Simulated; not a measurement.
## AlPH4ClF: molecular dynamics (part 1 of 4)

- system: AlPH4ClF
- method: RKS PBE0-D4/6-31G*

It belongs to a series of runs on one base structure; here: dynamics from the highest image of the converged band. Figures and captions count atoms from 1; the log counts them from 0 in places.

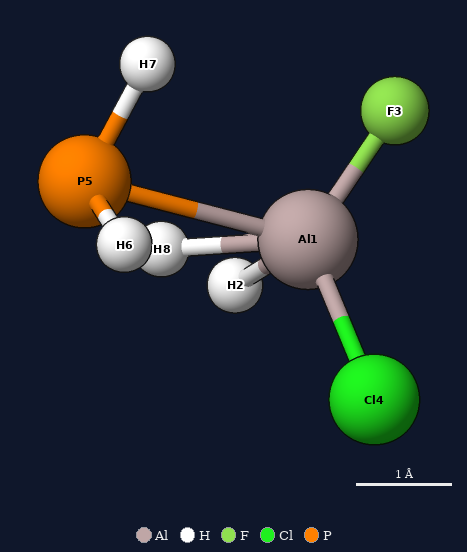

The structure as given in the input (ball-and-stick view, seen at a tilt; atoms are numbered from 1 in the order of the input). Sticks mark near contacts. Bond lengths as drawn: Al–Cl 2.09 Å, Al–F 1.65 Å, Al–H 1.71 Å, Al–P 2.52 Å and H–P 1.42 Å.

**The input**
```yaml
crystal:
  periodic: [false, false, false]
  atoms:
    - { symbol: Al, position_ang: [-0.021043, -0.405355, 0.056148] }
    - { symbol: H, position_ang: [-0.250921, 0.205825, 1.638348] }
    - { symbol: F, position_ang: [1.518233, -0.137431, -0.474852] }
    - { symbol: Cl, position_ang: [-1.711037, -0.005713, -1.109473] }
    - { symbol: P, position_ang: [-0.185731, -2.634531, 1.227107] }
    - { symbol: H, position_ang: [-1.033635, -2.891268, 0.117633] }
    - { symbol: H, position_ang: [1.053761, -2.794073, 0.551662] }
    - { symbol: H, position_ang: [-0.272428, -0.911553, 1.675328] }
basis:
  gaussian: { orbitals: "6-31G*" }
hamiltonian:
  xc: pbe0
  dispersion: d4
md:
  timestep: 0.5
  n_steps: 200
  ensemble: nve
  temperature: 300.0
  initial_velocities: maxwell_boltzmann
  seed: 6231
```

Hardware: 1 thread of Arm Neoverse V2, 24 GiB of memory available, shared host.

Launched with:
```bash
dft run input.yaml --threads 1 --pin off --max-ram 2048MiB --backend cpu --events-out ev --progress --plain --runs-dir out
```

**Output**
```
Engine: dft, aarch64-unknown-linux-gnu
Functional definition: PBE0
  parameter a = 0.25
  parameter kappa = 0.804
  parameter beta = 0.06672455060314922
  exchange = (1 - a)*pbe_x(kappa = kappa, mu = beta*pi^2/3) + a*exact_x
  correlation = pbe_c(beta = beta)
807 factors; integrals over basis functions are off by at most 5.4e-4 eV
mean field evaluation 1: about -31175.3890 eV, gradient 3.5e1 eV
mean field evaluation 2: about -31172.5636 eV, gradient 5.6e1 eV
mean field evaluation 4: about -31177.4768 eV, gradient 1.1e0 eV
mean field evaluation 8: about -31177.4979 eV, gradient 2.3e-2 eV
mean field -31177.49790198 eV, -1145.7519150306 hartree, gradient 3.5e-5 eV, S^2 0.000000; 0 other end points of the search recorded, 0 dependent functions left out
the calculation of the forces begins
reference -31177.49793573 eV, -1145.7519162711 hartree; 29, 29 occupied and 51, 51 virtual orbitals, 807 factors
md step     0: t =     0.00 fs  T =   300.0 K  F+E_penalty+E_count = -31177.66121530 eV  E_kin = 0.232668 eV  conserved = -31177.42854730 eV  (24 SCF iters)
these checks for a lower state are left out or cut short: starts, cluster_reference, orbital_swaps, neighbouring_geometries, increment
807 factors; integrals over basis functions are off by at most 5.3e-4 eV
mean field evaluation 16: about -31177.4946 eV, gradient 5.3e-1 eV
mean field -31177.49599910 eV, -1145.7518451010 hartree, gradient 2.2e-5 eV, S^2 0.000000; 0 other end points of the search recorded, 0 dependent functions left out
the calculation of the forces begins
reference -31177.49603283 eV, -1145.7518463407 hartree; 29, 29 occupied and 51, 51 virtual orbitals, 807 factors
md step     1: t =     0.50 fs  T =   297.8 K  F+E_penalty+E_count = -31177.65948288 eV  E_kin = 0.230950 eV  conserved = -31177.42853283 eV  (23 SCF iters)
[... from here on the SCF iterations and repeated set-up lines of each step are left out, up to the last step ...]
md step     2: t =     1.00 fs  T =   290.6 K  F+E_penalty+E_count = -31177.65381841 eV  E_kin = 0.225341 eV  conserved = -31177.42847788 eV  (23 SCF iters)
md step     3: t =     1.50 fs  T =   279.4 K  F+E_penalty+E_count = -31177.64511965 eV  E_kin = 0.216729 eV  conserved = -31177.42839100 eV  (23 SCF iters)
md step     4: t =     2.00 fs  T =   266.2 K  F+E_penalty+E_count = -31177.63477468 eV  E_kin = 0.206484 eV  conserved = -31177.42829053 eV  (23 SCF iters)
md step     5: t =     2.50 fs  T =   253.0 K  F+E_penalty+E_count = -31177.62437780 eV  E_kin = 0.196178 eV  conserved = -31177.42819966 eV  (23 SCF iters)
md step     6: t =     3.00 fs  T =   241.4 K  F+E_penalty+E_count = -31177.61537075 eV  E_kin = 0.187231 eV  conserved = -31177.42813967 eV  (23 SCF iters)
md step     7: t =     3.50 fs  T =   232.9 K  F+E_penalty+E_count = -31177.60871265 eV  E_kin = 0.180589 eV  conserved = -31177.42812322 eV  (23 SCF iters)
md step     8: t =     4.00 fs  T =   227.6 K  F+E_penalty+E_count = -31177.60468616 eV  E_kin = 0.176537 eV  conserved = -31177.42814886 eV  (23 SCF iters)
md step     9: t =     4.50 fs  T =   225.3 K  F+E_penalty+E_count = -31177.60291069 eV  E_kin = 0.174707 eV  conserved = -31177.42820410 eV  (23 SCF iters)
md step    10: t =     5.00 fs  T =   224.7 K  F+E_penalty+E_count = -31177.60254369 eV  E_kin = 0.174276 eV  conserved = -31177.42826787 eV  (23 SCF iters)
md step    11: t =     5.50 fs  T =   224.7 K  F+E_penalty+E_count = -31177.60259868 eV  E_kin = 0.174279 eV  conserved = -31177.42831946 eV  (23 SCF iters)
md step    12: t =     6.00 fs  T =   224.2 K  F+E_penalty+E_count = -31177.60226307 eV  E_kin = 0.173918 eV  conserved = -31177.42834514 eV  (24 SCF iters)
md step    13: t =     6.50 fs  T =   222.8 K  F+E_penalty+E_count = -31177.60112213 eV  E_kin = 0.172783 eV  conserved = -31177.42833882 eV  (24 SCF iters)
md step    14: t =     7.00 fs  T =   220.4 K  F+E_penalty+E_count = -31177.59925308 eV  E_kin = 0.170949 eV  conserved = -31177.42830400 eV  (24 SCF iters)
md step    15: t =     7.50 fs  T =   217.8 K  F+E_penalty+E_count = -31177.59718724 eV  E_kin = 0.168939 eV  conserved = -31177.42824858 eV  (24 SCF iters)
md step    16: t =     8.00 fs  T =   216.1 K  F+E_penalty+E_count = -31177.59578902 eV  E_kin = 0.167606 eV  conserved = -31177.42818293 eV  (24 SCF iters)
md step    17: t =     8.50 fs  T =   216.6 K  F+E_penalty+E_count = -31177.59609447 eV  E_kin = 0.167977 eV  conserved = -31177.42811707 eV  (23 SCF iters)
md step    18: t =     9.00 fs  T =   220.6 K  F+E_penalty+E_count = -31177.59915178 eV  E_kin = 0.171093 eV  conserved = -31177.42805895 eV  (23 SCF iters)
md step    19: t =     9.50 fs  T =   229.4 K  F+E_penalty+E_count = -31177.60589049 eV  E_kin = 0.177876 eV  conserved = -31177.42801459 eV  (24 SCF iters)
md step    20: t =    10.00 fs  T =   243.7 K  F+E_penalty+E_count = -31177.61702788 eV  E_kin = 0.189041 eV  conserved = -31177.42798681 eV  (25 SCF iters)
md step    21: t =    10.50 fs  T =   264.4 K  F+E_penalty+E_count = -31177.63301871 eV  E_kin = 0.205042 eV  conserved = -31177.42797643 eV  (24 SCF iters)
md step    22: t =    11.00 fs  T =   291.5 K  F+E_penalty+E_count = -31177.65404082 eV  E_kin = 0.226058 eV  conserved = -31177.42798268 eV  (29 SCF iters)
md step    23: t =    11.50 fs  T =   324.9 K  F+E_penalty+E_count = -31177.68001060 eV  E_kin = 0.252007 eV  conserved = -31177.42800347 eV  (29 SCF iters)
md step    24: t =    12.00 fs  T =   364.4 K  F+E_penalty+E_count = -31177.71062137 eV  E_kin = 0.282585 eV  conserved = -31177.42803679 eV  (29 SCF iters)
md step    25: t =    12.50 fs  T =   409.1 K  F+E_penalty+E_count = -31177.74539183 eV  E_kin = 0.317313 eV  conserved = -31177.42807916 eV  (29 SCF iters)
md step    26: t =    13.00 fs  T =   458.5 K  F+E_penalty+E_count = -31177.78372445 eV  E_kin = 0.355595 eV  conserved = -31177.42812916 eV  (29 SCF iters, 3 dispersion substeps)
md step    27: t =    13.50 fs  T =   511.6 K  F+E_penalty+E_count = -31177.82495603 eV  E_kin = 0.396772 eV  conserved = -31177.42818374 eV  (29 SCF iters, 3 dispersion substeps)
md step    28: t =    14.00 fs  T =   567.6 K  F+E_penalty+E_count = -31177.86841884 eV  E_kin = 0.440180 eV  conserved = -31177.42823918 eV  (29 SCF iters, 3 dispersion substeps)
md step    29: t =    14.50 fs  T =   625.7 K  F+E_penalty+E_count = -31177.91352476 eV  E_kin = 0.485239 eV  conserved = -31177.42828582 eV  (29 SCF iters, 3 dispersion substeps)
md step    30: t =    15.00 fs  T =   685.5 K  F+E_penalty+E_count = -31177.95992217 eV  E_kin = 0.531617 eV  conserved = -31177.42830558 eV  (29 SCF iters, 3 dispersion substeps)
md step    31: t =    15.50 fs  T =   747.2 K  F+E_penalty+E_count = -31178.00775417 eV  E_kin = 0.579476 eV  conserved = -31177.42827790 eV  (28 SCF iters, 3 dispersion substeps)
md step    32: t =    16.00 fs  T =   812.0 K  F+E_penalty+E_count = -31178.05793639 eV  E_kin = 0.629743 eV  conserved = -31177.42819363 eV  (28 SCF iters, 3 dispersion substeps)
md step    33: t =    16.50 fs  T =   882.1 K  F+E_penalty+E_count = -31178.11220059 eV  E_kin = 0.684117 eV  conserved = -31177.42808384 eV  (28 SCF iters, 3 dispersion substeps)
md step    34: t =    17.00 fs  T =   960.0 K  F+E_penalty+E_count = -31178.17252701 eV  E_kin = 0.744499 eV  conserved = -31177.42802778 eV  (28 SCF iters, 3 dispersion substeps)
md step    35: t =    17.50 fs  T =  1046.7 K  F+E_penalty+E_count = -31178.23990363 eV  E_kin = 0.811792 eV  conserved = -31177.42811150 eV  (28 SCF iters, 3 dispersion substeps)
md step    36: t =    18.00 fs  T =  1140.7 K  F+E_penalty+E_count = -31178.31306805 eV  E_kin = 0.884717 eV  conserved = -31177.42835118 eV  (28 SCF iters, 3 dispersion substeps)
md step    37: t =    18.50 fs  T =  1237.4 K  F+E_penalty+E_count = -31178.38831774 eV  E_kin = 0.959655 eV  conserved = -31177.42866229 eV  (28 SCF iters, 3 dispersion substeps)
md step    38: t =    19.00 fs  T =  1330.5 K  F+E_penalty+E_count = -31178.46081427 eV  E_kin = 1.031901 eV  conserved = -31177.42891355 eV  (25 SCF iters, 3 dispersion substeps)
md step    39: t =    19.50 fs  T =  1415.2 K  F+E_penalty+E_count = -31178.52657710 eV  E_kin = 1.097559 eV  conserved = -31177.42901834 eV  (28 SCF iters, 3 dispersion substeps)
md step    40: t =    20.00 fs  T =  1489.1 K  F+E_penalty+E_count = -31178.58385489 eV  E_kin = 1.154882 eV  conserved = -31177.42897269 eV  (28 SCF iters, 3 dispersion substeps)
md step    41: t =    20.50 fs  T =  1552.9 K  F+E_penalty+E_count = -31178.63323051 eV  E_kin = 1.204392 eV  conserved = -31177.42883862 eV  (28 SCF iters, 3 dispersion substeps)
md step    42: t =    21.00 fs  T =  1609.2 K  F+E_penalty+E_count = -31178.67670206 eV  E_kin = 1.248004 eV  conserved = -31177.42869825 eV  (28 SCF iters, 3 dispersion substeps)
md step    43: t =    21.50 fs  T =  1660.5 K  F+E_penalty+E_count = -31178.71641418 eV  E_kin = 1.287797 eV  conserved = -31177.42861731 eV  (28 SCF iters, 3 dispersion substeps)
md step    44: t =    22.00 fs  T =  1708.4 K  F+E_penalty+E_count = -31178.75361733 eV  E_kin = 1.324991 eV  conserved = -31177.42862662 eV  (28 SCF iters, 3 dispersion substeps)
md step    45: t =    22.50 fs  T =  1752.9 K  F+E_penalty+E_count = -31178.78818284 eV  E_kin = 1.359471 eV  conserved = -31177.42871196 eV  (28 SCF iters, 3 dispersion substeps)
md step    46: t =    23.00 fs  T =  1792.3 K  F+E_penalty+E_count = -31178.81884079 eV  E_kin = 1.390031 eV  conserved = -31177.42881006 eV  (28 SCF iters, 3 dispersion substeps)
md step    47: t =    23.50 fs  T =  1824.9 K  F+E_penalty+E_count = -31178.84416252 eV  E_kin = 1.415332 eV  conserved = -31177.42883088 eV  (28 SCF iters, 3 dispersion substeps)
md step    48: t =    24.00 fs  T =  1850.5 K  F+E_penalty+E_count = -31178.86391846 eV  E_kin = 1.435202 eV  conserved = -31177.42871615 eV  (28 SCF iters, 3 dispersion substeps)
md step    49: t =    24.50 fs  T =  1871.4 K  F+E_penalty+E_count = -31178.87989563 eV  E_kin = 1.451386 eV  conserved = -31177.42850964 eV  (28 SCF iters, 3 dispersion substeps)
md step    50: t =    25.00 fs  T =  1891.3 K  F+E_penalty+E_count = -31178.89516059 eV  E_kin = 1.466798 eV  conserved = -31177.42836281 eV  (28 SCF iters, 3 dispersion substeps)
md step    51: t =    25.50 fs  T =  1912.7 K  F+E_penalty+E_count = -31178.91180409 eV  E_kin = 1.483391 eV  conserved = -31177.42841340 eV  (28 SCF iters, 3 dispersion substeps)
md step    52: t =    26.00 fs  T =  1934.5 K  F+E_penalty+E_count = -31178.92893164 eV  E_kin = 1.500284 eV  conserved = -31177.42864733 eV  (28 SCF iters, 3 dispersion substeps)
md step    53: t =    26.50 fs  T =  1952.1 K  F+E_penalty+E_count = -31178.94288782 eV  E_kin = 1.513984 eV  conserved = -31177.42890369 eV  (28 SCF iters, 3 dispersion substeps)
md step    54: t =    27.00 fs  T =  1960.7 K  F+E_penalty+E_count = -31178.94964031 eV  E_kin = 1.520621 eV  conserved = -31177.42901950 eV  (28 SCF iters, 3 dispersion substeps)
md step    55: t =    27.50 fs  T =  1957.7 K  F+E_penalty+E_count = -31178.94725180 eV  E_kin = 1.518306 eV  conserved = -31177.42894577 eV  (28 SCF iters, 3 dispersion substeps)
md step    56: t =    28.00 fs  T =  1944.4 K  F+E_penalty+E_count = -31178.93670806 eV  E_kin = 1.507967 eV  conserved = -31177.42874131 eV  (25 SCF iters, 3 dispersion substeps)
md step    57: t =    28.50 fs  T =  1924.5 K  F+E_penalty+E_count = -31178.92107249 eV  E_kin = 1.492567 eV  conserved = -31177.42850512 eV  (28 SCF iters, 3 dispersion substeps)
md step    58: t =    29.00 fs  T =  1902.6 K  F+E_penalty+E_count = -31178.90393944 eV  E_kin = 1.475615 eV  conserved = -31177.42832465 eV  (28 SCF iters, 3 dispersion substeps)
md step    59: t =    29.50 fs  T =  1882.2 K  F+E_penalty+E_count = -31178.88804850 eV  E_kin = 1.459797 eV  conserved = -31177.42825137 eV  (28 SCF iters, 3 dispersion substeps)
md step    60: t =    30.00 fs  T =  1864.7 K  F+E_penalty+E_count = -31178.87447433 eV  E_kin = 1.446184 eV  conserved = -31177.42828990 eV  (28 SCF iters, 3 dispersion substeps)
md step    61: t =    30.50 fs  T =  1849.2 K  F+E_penalty+E_count = -31178.86256334 eV  E_kin = 1.434169 eV  conserved = -31177.42839386 eV  (28 SCF iters, 3 dispersion substeps)
md step    62: t =    31.00 fs  T =  1833.8 K  F+E_penalty+E_count = -31178.85070060 eV  E_kin = 1.422229 eV  conserved = -31177.42847169 eV  (28 SCF iters, 3 dispersion substeps)
md step    63: t =    31.50 fs  T =  1817.1 K  F+E_penalty+E_count = -31178.83772908 eV  E_kin = 1.409292 eV  conserved = -31177.42843727 eV  (28 SCF iters, 3 dispersion substeps)
md step    64: t =    32.00 fs  T =  1799.9 K  F+E_penalty+E_count = -31178.82421825 eV  E_kin = 1.395928 eV  conserved = -31177.42829004 eV  (23 SCF iters, 3 dispersion substeps)
md step    65: t =    32.50 fs  T =  1784.8 K  F+E_penalty+E_count = -31178.81239344 eV  E_kin = 1.384242 eV  conserved = -31177.42815133 eV  (23 SCF iters, 3 dispersion substeps)
md step    66: t =    33.00 fs  T =  1774.3 K  F+E_penalty+E_count = -31178.80428472 eV  E_kin = 1.376111 eV  conserved = -31177.42817334 eV  (23 SCF iters, 3 dispersion substeps)
md step    67: t =    33.50 fs  T =  1767.9 K  F+E_penalty+E_count = -31178.79950800 eV  E_kin = 1.371131 eV  conserved = -31177.42837706 eV  (23 SCF iters, 3 dispersion substeps)
md step    68: t =    34.00 fs  T =  1761.8 K  F+E_penalty+E_count = -31178.79498547 eV  E_kin = 1.366371 eV  conserved = -31177.42861427 eV  (23 SCF iters, 3 dispersion substeps)
md step    69: t =    34.50 fs  T =  1751.5 K  F+E_penalty+E_count = -31178.78711813 eV  E_kin = 1.358408 eV  conserved = -31177.42871041 eV  (28 SCF iters, 3 dispersion substeps)
md step    70: t =    35.00 fs  T =  1735.3 K  F+E_penalty+E_count = -31178.77440777 eV  E_kin = 1.345800 eV  conserved = -31177.42860732 eV  (28 SCF iters, 3 dispersion substeps)
md step    71: t =    35.50 fs  T =  1714.9 K  F+E_penalty+E_count = -31178.75840569 eV  E_kin = 1.330031 eV  conserved = -31177.42837474 eV  (23 SCF iters, 3 dispersion substeps)
md step    72: t =    36.00 fs  T =  1695.0 K  F+E_penalty+E_count = -31178.74270249 eV  E_kin = 1.314567 eV  conserved = -31177.42813525 eV  (23 SCF iters, 3 dispersion substeps)
md step    73: t =    36.50 fs  T =  1680.1 K  F+E_penalty+E_count = -31178.73104104 eV  E_kin = 1.303049 eV  conserved = -31177.42799254 eV  (23 SCF iters, 3 dispersion substeps)
md step    74: t =    37.00 fs  T =  1673.2 K  F+E_penalty+E_count = -31178.72567538 eV  E_kin = 1.297678 eV  conserved = -31177.42799704 eV  (23 SCF iters, 3 dispersion substeps)
md step    75: t =    37.50 fs  T =  1674.2 K  F+E_penalty+E_count = -31178.72655078 eV  E_kin = 1.298412 eV  conserved = -31177.42813882 eV  (23 SCF iters, 3 dispersion substeps)
md step    76: t =    38.00 fs  T =  1680.2 K  F+E_penalty+E_count = -31178.73146510 eV  E_kin = 1.303117 eV  conserved = -31177.42834781 eV  (25 SCF iters, 3 dispersion substeps)
md step    77: t =    38.50 fs  T =  1687.4 K  F+E_penalty+E_count = -31178.73719018 eV  E_kin = 1.308679 eV  conserved = -31177.42851156 eV  (23 SCF iters, 3 dispersion substeps)
md step    78: t =    39.00 fs  T =  1692.6 K  F+E_penalty+E_count = -31178.74122571 eV  E_kin = 1.312695 eV  conserved = -31177.42853029 eV  (23 SCF iters, 3 dispersion substeps)
md step    79: t =    39.50 fs  T =  1695.4 K  F+E_penalty+E_count = -31178.74328956 eV  E_kin = 1.314889 eV  conserved = -31177.42840040 eV  (23 SCF iters, 3 dispersion substeps)
md step    80: t =    40.00 fs  T =  1698.2 K  F+E_penalty+E_count = -31178.74529378 eV  E_kin = 1.317039 eV  conserved = -31177.42825500 eV  (23 SCF iters, 3 dispersion substeps)
md step    81: t =    40.50 fs  T =  1703.4 K  F+E_penalty+E_count = -31178.74933157 eV  E_kin = 1.321066 eV  conserved = -31177.42826563 eV  (23 SCF iters, 3 dispersion substeps)
md step    82: t =    41.00 fs  T =  1710.7 K  F+E_penalty+E_count = -31178.75517868 eV  E_kin = 1.326712 eV  conserved = -31177.42846685 eV  (23 SCF iters, 3 dispersion substeps)
md step    83: t =    41.50 fs  T =  1716.3 K  F+E_penalty+E_count = -31178.75982034 eV  E_kin = 1.331115 eV  conserved = -31177.42870575 eV  (23 SCF iters, 3 dispersion substeps)
md step    84: t =    42.00 fs  T =  1716.0 K  F+E_penalty+E_count = -31178.75967515 eV  E_kin = 1.330883 eV  conserved = -31177.42879229 eV  (23 SCF iters, 3 dispersion substeps)
md step    85: t =    42.50 fs  T =  1708.1 K  F+E_penalty+E_count = -31178.75342169 eV  E_kin = 1.324762 eV  conserved = -31177.42865939 eV  (23 SCF iters, 3 dispersion substeps)
md step    86: t =    43.00 fs  T =  1695.2 K  F+E_penalty+E_count = -31178.74307570 eV  E_kin = 1.314693 eV  conserved = -31177.42838251 eV  (23 SCF iters, 3 dispersion substeps)
md step    87: t =    43.50 fs  T =  1682.4 K  F+E_penalty+E_count = -31178.73290328 eV  E_kin = 1.304802 eV  conserved = -31177.42810104 eV  (23 SCF iters, 3 dispersion substeps)
md step    88: t =    44.00 fs  T =  1675.4 K  F+E_penalty+E_count = -31178.72728775 eV  E_kin = 1.299352 eV  conserved = -31177.42793574 eV  (23 SCF iters, 3 dispersion substeps)
md step    89: t =    44.50 fs  T =  1677.3 K  F+E_penalty+E_count = -31178.72881570 eV  E_kin = 1.300868 eV  conserved = -31177.42794803 eV  (23 SCF iters, 3 dispersion substeps)
md step    90: t =    45.00 fs  T =  1688.0 K  F+E_penalty+E_count = -31178.73729690 eV  E_kin = 1.309172 eV  conserved = -31177.42812463 eV  (23 SCF iters, 3 dispersion substeps)
md step    91: t =    45.50 fs  T =  1704.1 K  F+E_penalty+E_count = -31178.74997915 eV  E_kin = 1.321600 eV  conserved = -31177.42837910 eV  (23 SCF iters, 3 dispersion substeps)
md step    92: t =    46.00 fs  T =  1720.5 K  F+E_penalty+E_count = -31178.76291999 eV  E_kin = 1.334342 eV  conserved = -31177.42857771 eV  (24 SCF iters, 3 dispersion substeps)
md step    93: t =    46.50 fs  T =  1733.6 K  F+E_penalty+E_count = -31178.77307588 eV  E_kin = 1.344474 eV  conserved = -31177.42860153 eV  (24 SCF iters, 3 dispersion substeps)
md step    94: t =    47.00 fs  T =  1742.8 K  F+E_penalty+E_count = -31178.78007693 eV  E_kin = 1.351637 eV  conserved = -31177.42844036 eV  (24 SCF iters, 3 dispersion substeps)
md step    95: t =    47.50 fs  T =  1751.1 K  F+E_penalty+E_count = -31178.78630530 eV  E_kin = 1.358071 eV  conserved = -31177.42823393 eV  (24 SCF iters, 3 dispersion substeps)
md step    96: t =    48.00 fs  T =  1762.1 K  F+E_penalty+E_count = -31178.79477594 eV  E_kin = 1.366604 eV  conserved = -31177.42817180 eV  (24 SCF iters, 3 dispersion substeps)
md step    97: t =    48.50 fs  T =  1776.9 K  F+E_penalty+E_count = -31178.80638386 eV  E_kin = 1.378079 eV  conserved = -31177.42830495 eV  (24 SCF iters, 3 dispersion substeps)
md step    98: t =    49.00 fs  T =  1793.1 K  F+E_penalty+E_count = -31178.81915473 eV  E_kin = 1.390655 eV  conserved = -31177.42849986 eV  (25 SCF iters, 3 dispersion substeps)
md step    99: t =    49.50 fs  T =  1807.2 K  F+E_penalty+E_count = -31178.83018831 eV  E_kin = 1.401607 eV  conserved = -31177.42858139 eV  (24 SCF iters, 3 dispersion substeps)
md step   100: t =    50.00 fs  T =  1817.7 K  F+E_penalty+E_count = -31178.83825201 eV  E_kin = 1.409763 eV  conserved = -31177.42848916 eV  (23 SCF iters, 3 dispersion substeps)
```
